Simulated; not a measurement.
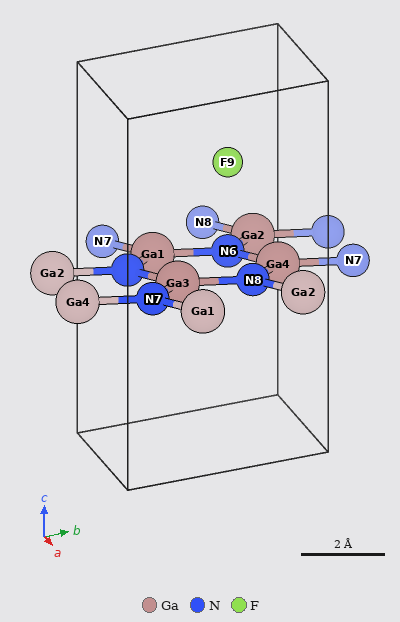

Fig. 1: The structure as given in the input (ball-and-stick view of the cell of the calculation, with the vacuum cut short, seen slightly off an axis; neighbours outside the cell are drawn fainter; atoms are numbered from 1 in the order of the input).

**Single-point calculation, with input and output: Ga$_{4}$N$_{4}$F (part 1 of 2)**

The run: single-point calculation of Ga$_{4}$N$_{4}$F (slab, 9 atoms in the cell). Method and program: DFT PBE+D3(BJ), scalar-relativistic, plane waves, PAW, spin-polarised.

Figures and captions count atoms from 1; the log counts them from 0 in places.

The program's output:
```
Engine: dft, x86_64-unknown-linux-gnu
Pseudopotentials: kind: paw
Pseudopotential: Ga, paw, valence charge 13, recommended cutoff 420 eV (normal), Ga.paw
Pseudopotential: N, paw, valence charge 5, recommended cutoff 420 eV (normal), N.paw
Pseudopotential: F, paw, valence charge 7, recommended cutoff 420 eV (normal), F.paw
Functional definition: PBE
  parameter kappa = 0.804
  parameter beta = 0.06672455060314922
  exchange = pbe_x(kappa = kappa, mu = beta*pi^2/3)
  correlation = pbe_c(beta = beta)
Crystal: 9 atoms, lattice volume = 605.543 Å³
Basis set: ecut = 420 eV, 11889 PW (Γ), exchange–correlation on 90×90×240 points (8 copies of the dense FFT grid, shifted against one another)
Bands: 49, of which v1, the nominal top of the filled ones, is band 40 counted from 1 (39 counted from 0)
Symmetry: 6 space group operations
k-points: 7 of 36 (time reversal used)
Non-local potential: Ga, projectors of the file, l = 0: 2, l = 1: 2, l = 2: 3, l = 3: 1
Non-local potential: N, projectors of the file, l = 0: 2, l = 1: 2, l = 2: 1
Non-local potential: F, projectors of the file, l = 0: 2, l = 1: 2, l = 2: 1
PAW form: soft (Blöchl's): semilocal exchange-correlation on the pseudo side does not see the compensation charge
PAW one-centre angular grid: Ga, 590 points (default); XC on 64 Gauss nodes
PAW one-centre angular grid: N, 110 points (default); XC on 64 Gauss nodes
PAW one-centre angular grid: F, 110 points (default); XC on 64 Gauss nodes
Starting moments: Σ|m| = 1 μB on 1 of 9 sites
Initial wavefunctions: pseudopotential atomic-orbital guess
Functional: x = pbe(κ = 0.804, μ = 0.2195149727645171), c = pbe(β = 0.06672455060314922)
SCF iter   1: F=—  HF=-17485.964208 eV  |F-HF|=—  |Δ(HF+E_count)|=         —  Δρ=3.75e-2 (↑3.63e-2 ↓3.75e-2)  dr2=3.76e1  dr2_m=6.95e-1  M=1.000 μB ∫|m|=1.062 μB  β_m=0.30  ethr=3.10e-3  p=-0.000 e·Å  D=-1.04e-7 V/Å  ΔV_dip=0.00 eV  dr2_dipole=1.39e-1  V_vac-E_F(+/−)=9.67/9.67 eV  ⟨swp⟩=7.9  Hψ=3040  notcnv=0
efield: sawtooth ramp at fractional position 0.7800 (placed from the atoms, in the widest stretch of the axis that holds none; the zero of the levels goes with the place), width 0.0400; the density the first Hamiltonian is built on has a dipole p = -0.000 e·Å; the dipole correction subtracts the counter field D = -1.04e-7 V/Å, which shifts the + side's vacuum level by +0.00 eV against the − side's; the planar-averaged density in the ramp window peaks in size at 8.7e-6 e/Å³
preconditioner: auto → Resta (q_TF=auto, 1.943 Å⁻¹)  ε∞=1.8  [insulator: Δε(μ)=0.532 eV  Ē_g=15.062 eV  σ=0.050 eV  W_gap=1.00  n_scr=64 (ndim 8)  ℏωp=13.4 eV  f_vac=0.711  D(μ)=0.00/eV (n_scr^D=0)  ε∞_Penn≈1.8  vacuum switching on, ρ_ref=1.6e-2 e/Å³]
spin=Collinear: Resta preconditioning applied to the charge; magnetization (m = ρ↑ − ρ↓) channel mixes plain (no charge-response kernel on spin).
SCF iter   2: F=—  HF=-17476.399408 eV  |F-HF|=—  |Δ(HF+E_count)|=    9.56e0  Δρ=1.56e-2 (↑1.24e-2 ↓1.56e-2)  dr2=3.51e0  dr2_m=3.88e-1  M=1.000 μB ∫|m|=1.069 μB  β_m=0.30  ethr=3.10e-3  p=-0.207 e·Å  D=-6.18e-2 V/Å  ΔV_dip=1.05 eV  dr2_dipole=7.85e-2  V_vac-E_F(+/−)=7.90/6.85 eV  ⟨swp⟩=3.6  Hψ=1710  notcnv=0  defer=20  κ⁻¹=1.0e0(r=1)
SCF iter   3: F=—  HF=-17475.766103 eV  |F-HF|=—  |Δ(HF+E_count)|=   6.33e-1  Δρ=1.03e-2 (↑8.89e-3 ↓1.03e-2)  dr2=8.44e-1  dr2_m=1.49e-1  M=1.000 μB ∫|m|=1.076 μB  β_m=0.30  ethr=3.10e-3  p=-0.403 e·Å  D=-1.20e-1 V/Å  ΔV_dip=2.05 eV  dr2_dipole=1.66e-3  V_vac-E_F(+/−)=7.38/5.33 eV  ⟨swp⟩=2.5  Hψ=1149  notcnv=0  defer=28  κ⁻¹=5.6e-2(r=2)
SCF iter   4: F=—  HF=-17475.726254 eV  |F-HF|=—  |Δ(HF+E_count)|=   3.98e-2  Δρ=7.72e-3 (↑5.64e-3 ↓7.72e-3)  dr2=3.86e-1  dr2_m=1.06e-1  M=1.000 μB ∫|m|=1.075 μB  β_m=0.30  ethr=1.07e-3  p=-0.394 e·Å  D=-1.18e-1 V/Å  ΔV_dip=2.00 eV  dr2_dipole=6.36e-3  V_vac-E_F(+/−)=7.27/5.27 eV  ⟨swp⟩=2.0  Hψ=899  notcnv=0  defer=28  κ⁻¹=9.0e-3(r=3)
SCF iter   5: F=—  HF=-17475.698618 eV  |F-HF|=—  |Δ(HF+E_count)|=   2.76e-2  Δρ=3.55e-3 (↑3.16e-3 ↓3.55e-3)  dr2=3.69e-2  dr2_m=4.85e-2  M=1.000 μB ∫|m|=1.081 μB  β_m=1.00  ethr=4.88e-4  p=-0.464 e·Å  D=-1.39e-1 V/Å  ΔV_dip=2.36 eV  dr2_dipole=3.01e-6  V_vac-E_F(+/−)=7.23/4.87 eV  ⟨swp⟩=2.2  Hψ=873  notcnv=0  defer=28  κ⁻¹=2.9e-3(r=4)
SCF iter   6: F=—  HF=-17475.720871 eV  |F-HF|=—  |Δ(HF+E_count)|=   2.23e-2  Δρ=7.99e-4 (↑6.11e-4 ↓7.99e-4)  dr2=2.38e-3  dr2_m=1.76e-3  M=1.000 μB ∫|m|=1.096 μB  β_m=0.30  ethr=4.67e-5  p=-0.484 e·Å  D=-1.45e-1 V/Å  ΔV_dip=2.46 eV  dr2_dipole=2.97e-5  V_vac-E_F(+/−)=7.16/4.70 eV  ⟨swp⟩=2.0  Hψ=1355  notcnv=0  defer=28  κ⁻¹=2.7e-5(r=5)
SCF iter   7: F=—  HF=-17475.725115 eV  |F-HF|=—  |Δ(HF+E_count)|=   4.24e-3  Δρ=5.04e-4 (↑5.04e-4 ↓4.36e-4)  dr2=7.30e-4  dr2_m=9.00e-4  M=1.000 μB ∫|m|=1.096 μB  β_m=1.00  ethr=3.01e-6  p=-0.486 e·Å  D=-1.45e-1 V/Å  ΔV_dip=2.47 eV  dr2_dipole=2.80e-6  V_vac-E_F(+/−)=7.15/4.68 eV  ⟨swp⟩=2.0  Hψ=1172  notcnv=0  defer=28  κ⁻¹=6.4e-6(r=6)
SCF iter   8: F=—  HF=-17475.727480 eV  |F-HF|=—  |Δ(HF+E_count)|=   2.37e-3  Δρ=2.83e-4 (↑1.29e-4 ↓2.83e-4)  dr2=3.15e-4  dr2_m=1.92e-4  M=1.000 μB ∫|m|=1.099 μB  β_m=0.30  ethr=9.24e-7  p=-0.484 e·Å  D=-1.45e-1 V/Å  ΔV_dip=2.46 eV  dr2_dipole=1.61e-5  V_vac-E_F(+/−)=7.13/4.67 eV  ⟨swp⟩=2.0  Hψ=1204  notcnv=0  defer=28  κ⁻¹=5.7e-7(r=7)
SCF iter   9: F=—  HF=-17475.728640 eV  |F-HF|=—  |Δ(HF+E_count)|=   1.16e-3  Δρ=1.31e-4 (↑1.27e-4 ↓1.31e-4)  dr2=1.88e-5  dr2_m=8.46e-5  M=1.000 μB ∫|m|=1.099 μB  β_m=1.00  ethr=3.99e-7  p=-0.486 e·Å  D=-1.45e-1 V/Å  ΔV_dip=2.47 eV  dr2_dipole=6.34e-7  V_vac-E_F(+/−)=7.13/4.66 eV  ⟨swp⟩=2.0  Hψ=1187  notcnv=0  defer=28  κ⁻¹=1.1e-7(r=8)
SCF iter  10: F=—  HF=-17475.729134 eV  |F-HF|=—  |Δ(HF+E_count)|=   4.93e-4  Δρ=3.78e-5 (↑3.76e-5 ↓3.78e-5)  dr2=1.51e-6  dr2_m=7.38e-6  M=1.000 μB ∫|m|=1.099 μB  β_m=0.30  ethr=2.37e-8  p=-0.487 e·Å  D=-1.46e-1 V/Å  ΔV_dip=2.47 eV  dr2_dipole=7.93e-8  V_vac-E_F(+/−)=7.13/4.65 eV  ⟨swp⟩=2.9  Hψ=1287  notcnv=0  defer=28  κ⁻¹=2.5e-7(r=8)
SCF iter  11: F=—  HF=-17475.729481 eV  |F-HF|=—  |Δ(HF+E_count)|=   3.47e-4  Δρ=4.84e-5 (↑3.63e-5 ↓4.84e-5)  dr2=2.91e-6  dr2_m=9.55e-6  M=1.000 μB ∫|m|=1.099 μB  β_m=1.20  ethr=1.92e-9  p=-0.487 e·Å  D=-1.46e-1 V/Å  ΔV_dip=2.48 eV  dr2_dipole=2.05e-7  V_vac-E_F(+/−)=7.13/4.65 eV  ⟨swp⟩=3.0  Hψ=1295  notcnv=0  defer=28
Mixer restart at iter 11: flushing history
spin-set hold released at iteration 11 (site moments contracting): the magnetisation degrees of freedom join the quasi-Newton model from the next iteration; the mixer history was flushed
SCF iter  12: F=—  HF=-17475.729639 eV  |F-HF|=—  |Δ(HF+E_count)|=   1.59e-4  Δρ=1.20e-5 (↑1.20e-5 ↓1.13e-5)  dr2=8.67e-7  dr2_m=5.43e-7  M=1.000 μB ∫|m|=1.099 μB  β_m=1.20  ethr=1.92e-9  p=-0.487 e·Å  D=-1.46e-1 V/Å  ΔV_dip=2.48 eV  dr2_dipole=7.31e-8  V_vac-E_F(+/−)=7.13/4.65 eV  ⟨swp⟩=3.0  Hψ=1317  notcnv=0  defer=28  κ⁻¹=1.0e0(r=1)
density mixer auto → broyden: gapped, with many states about μ (density of states about μ 0.27 of a free-electron gas's, 64 screened modes)
SCF iter  13: F=—  HF=-17475.729765 eV  |F-HF|=—  |Δ(HF+E_count)|=   1.26e-4  Δρ=8.57e-6 (↑8.57e-6 ↓4.42e-6)  dr2=2.64e-7  dr2_m=1.47e-7  M=1.000 μB ∫|m|=1.099 μB  β_m=1.20  ethr=1.10e-9  p=-0.488 e·Å  D=-1.46e-1 V/Å  ΔV_dip=2.48 eV  dr2_dipole=4.87e-9  V_vac-E_F(+/−)=7.13/4.65 eV  ⟨swp⟩=3.0  Hψ=1279  notcnv=0  defer=28  κ⁻¹=4.4e-2(r=2)
SCF iter  14: F=—  HF=-17475.729813 eV  |F-HF|=—  |Δ(HF+E_count)|=   4.79e-5  Δρ=5.68e-6 (↑5.49e-6 ↓5.68e-6)  dr2=2.08e-7  dr2_m=1.20e-7  M=1.000 μB ∫|m|=1.099 μB  β_m=1.20  ethr=1.27e-10  p=-0.488 e·Å  D=-1.46e-1 V/Å  ΔV_dip=2.48 eV  dr2_dipole=1.14e-8  V_vac-E_F(+/−)=7.13/4.65 eV  ⟨swp⟩=16.3  Hψ=3843  notcnv=0  κ⁻¹=1.1e-2(r=3)
SCF iter  15: F=—  HF=-17475.729853 eV  |F-HF|=—  |Δ(HF+E_count)|=   3.98e-5  Δρ=1.76e-6 (↑1.42e-6 ↓1.76e-6)  dr2=5.09e-8  dr2_m=3.62e-9  M=1.000 μB ∫|m|=1.099 μB  β_m=1.20  ethr=1.27e-10  p=-0.488 e·Å  D=-1.46e-1 V/Å  ΔV_dip=2.48 eV  dr2_dipole=1.92e-9  V_vac-E_F(+/−)=7.13/4.65 eV  ⟨swp⟩=8.1  Hψ=3612  notcnv=0  κ⁻¹=3.5e-3(r=4)
SCF iter  16: F=—  HF=-17475.729851 eV  |F-HF|=—  |Δ(HF+E_count)|=   1.77e-6  Δρ=1.35e-6 (↑9.34e-7 ↓1.35e-6)  dr2=4.89e-9  dr2_m=5.21e-9  M=1.000 μB ∫|m|=1.098 μB  β_m=1.20  ethr=6.44e-11  p=-0.488 e·Å  D=-1.46e-1 V/Å  ΔV_dip=2.48 eV  dr2_dipole=2.89e-10  V_vac-E_F(+/−)=7.13/4.65 eV  ⟨swp⟩=9.2  Hψ=2962  notcnv=0  κ⁻¹=5.9e-4(r=5)
SCF iter  17: F=—  HF=-17475.729853 eV  |F-HF|=—  |Δ(HF+E_count)|=   1.88e-6  Δρ=4.91e-7 (↑4.91e-7 ↓4.33e-7)  dr2=8.95e-10  dr2_m=6.84e-10  M=1.000 μB ∫|m|=1.099 μB  β_m=1.20  ethr=6.19e-12  p=-0.488 e·Å  D=-1.46e-1 V/Å  ΔV_dip=2.48 eV  dr2_dipole=1.29e-12  V_vac-E_F(+/−)=7.13/4.65 eV  ⟨swp⟩=7.6  Hψ=2620  notcnv=0  κ⁻¹=1.2e-4(r=6)
SCF iter  18: F=-17475.729854 eV  HF=-17475.729854 eV  |F-HF|=2.34e-8  |Δ(HF+E_count)|=   5.32e-7  Δρ=1.57e-7 (↑1.57e-7 ↓1.08e-7)  dr2=1.49e-10  dr2_m=3.10e-11  M=1.000 μB ∫|m|=1.099 μB  ethr=1.13e-12  p=-0.488 e·Å  D=-1.46e-1 V/Å  ΔV_dip=2.48 eV  dr2_dipole=4.14e-13  V_vac-E_F(+/−)=7.13/4.65 eV  ⟨swp⟩=8.3  Hψ=2489  notcnv=0
SCF 1 converged in 18 iterations: F = -17475.729854 eV  dr2 = 1.49e-10
  greatest PAW one-centre occupation: 0.996 electrons in one spin orbital (limit 2), on the Ga atom at site 3 (counted from 0), in its partial waves of l = 2
```

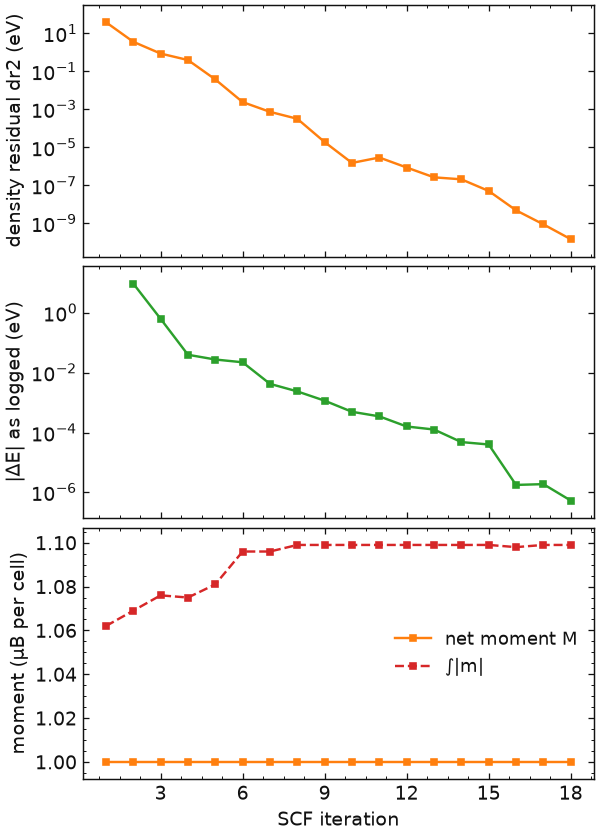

Fig. 2: Convergence of the self-consistent field: density residual dr2, size of the energy change and magnetic moment against the SCF iteration. The residual falls almost steadily, with no more than small rises. The net moment stays at 1.0 μB per cell.

Cost: the PBE+D3(BJ) single point behind this (9 atoms in its input) took 73 s (wall time) on one thread of Intel Xeon Platinum 8259CL (Skylake/Cascade Lake), with a peak memory of 0.94 GiB. Launch command: `dft run input.yaml --threads 1 --pin off --max-ram 3072MiB --backend cpu --events-out ev --progress --plain --runs-dir out`. The host was shared, and the program was a development build.
